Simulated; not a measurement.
# Pair distributions of amorphous Ga₂O₃

Amorphous Ga₂O₃ at 4.75 g/cm³. 80 atoms were held at 2800 K for 0.7 ps with the machine-learned potential MACE-MP-0b2 and cooled to 300 K within 2.7 ps, which gives the atoms little time to settle. After that the atoms were relaxed with PBE in the fixed cell. At this density PBE finds a pressure of −1.7 GPa: the cell would rather shrink. g(r) compares the number of pairs at each distance with that of a uniform spread of atoms, here smoothed by 0.05 Å.

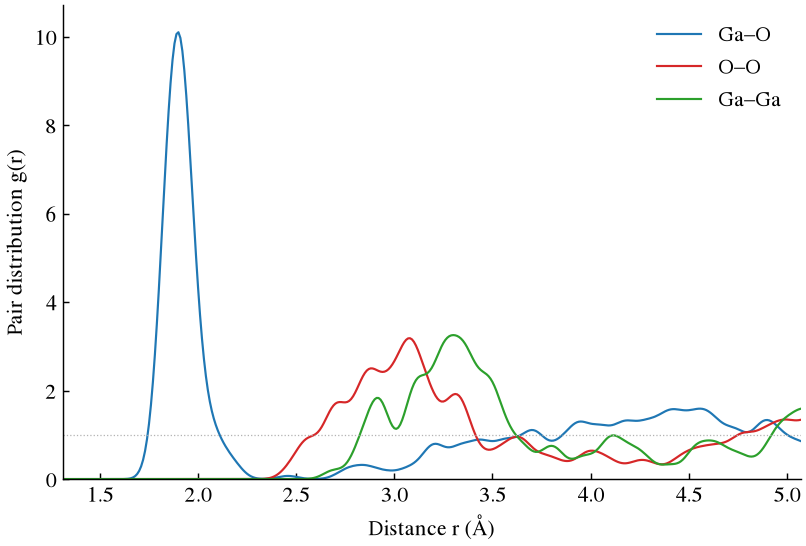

## Read from the plot

1. Which pair of atoms stands closest, and where is its first peak?
2. How many O neighbours has a Ga atom, and does the number depend on a cutoff?

## Answers

1. Ga–O, at 1.90 Å.
2. The Ga–O bonds average 1.92 Å, with a spread of 0.08 Å. Any cutoff between 2.20 and 2.46 Å counts the same neighbours: 4.31 for each Ga atom on average.

Unless a measurement is named, the values are calculated.

Cost of the run (relaxation of atoms, PBE, Ga2O3, 80 atoms, k-mesh 1×1×1, cutoff 420 eV): 92 s of wall time on 4 threads of Arm Neoverse V2, shared host.
